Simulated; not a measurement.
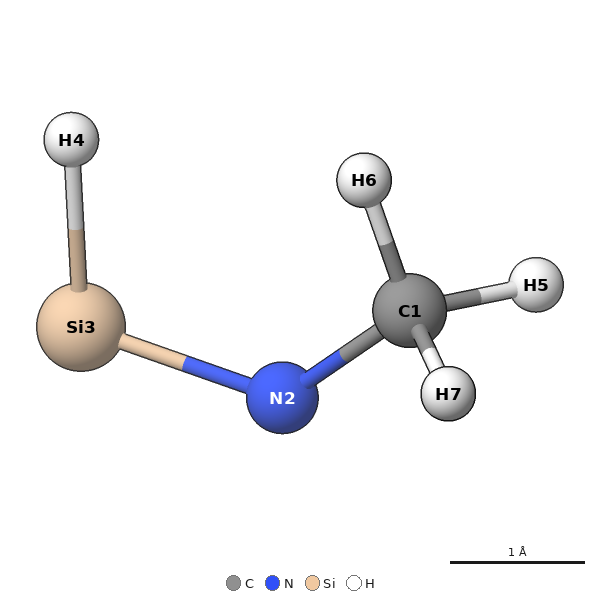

The view is orthographic, and the bar gives the scale. State: charge −1, singlet. The computed structure is the end point of a PBE0-D4/def2-TZVPD optimisation. No frequency run is at hand to confirm it as a minimum.

Reconstruct the coordinates (Å) as seen: x to the right, y up, z towards the viewer, origin at the mean of the atomic positions.

```xyz
7
CH4NSi
C    0.72  -0.15   0.25
N   -0.23  -0.80  -0.58
Si  -1.74  -0.27  -0.97
H   -1.81   1.13  -0.19
H    1.67   0.04  -0.29
H    0.38   0.83   0.66
H    1.01  -0.77   1.12
```

Timing: the PBE0-D4/def2-TZVPD run behind this (7 atoms in its input) needed 22 s on 2 threads of Arm Neoverse V1. The host was shared, so the time is rough. The program was a development build.
